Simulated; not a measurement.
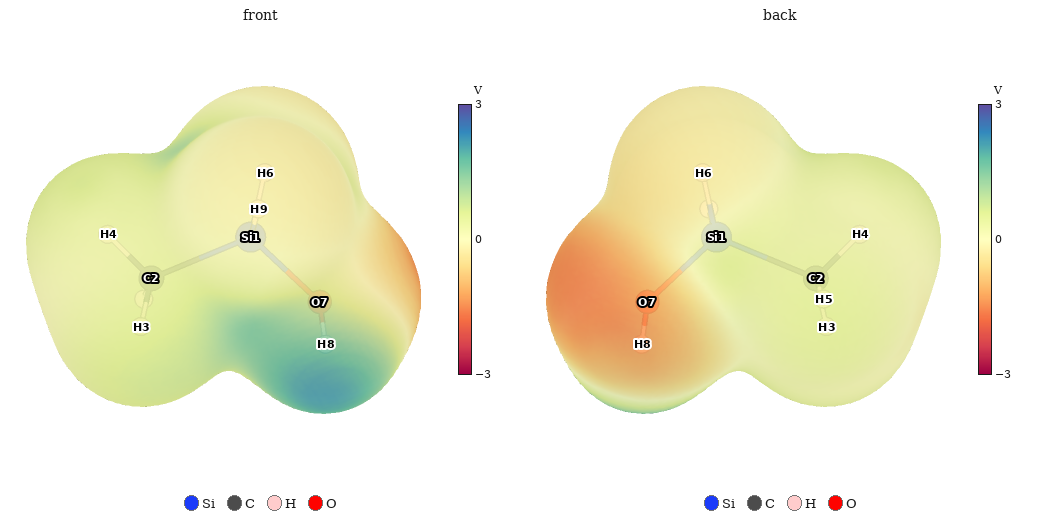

*CH6OSi. The electrostatic potential painted on the density surface at 0.001 e/bohr³, seen from the front and from behind; red is negative and blue positive.*

Computed with an electronic-structure code, RHF/cc-pVDZ.

```tsv
atom	x (Å)	y (Å)	z (Å)
Si	0.0195	-0.0218	-0.0222
C	-0.0212	0.0059	1.8592
H	-1.0415	-0.1103	2.2364
H	0.5811	-0.8130	2.2640
H	0.3796	0.9472	2.2436
H	1.4041	0.1550	-0.5193
O	-0.8555	1.2440	-0.6864
H	-1.7958	1.2367	-0.5933
H	-0.5216	-1.3242	-0.5042
```

### Describe the electrostatic potential map.

The most negative region (about −1.6 V) lies over O7, the most positive (about +2.1 V) over H8. O7 is a likely acceptor of a hydrogen bond.

Timing: the run behind this (9 atoms in its input) took 15 s of wall time on one thread of Arm Neoverse V1, with a peak memory of 0.13 GiB. The host was shared with other jobs. The program was a development build.
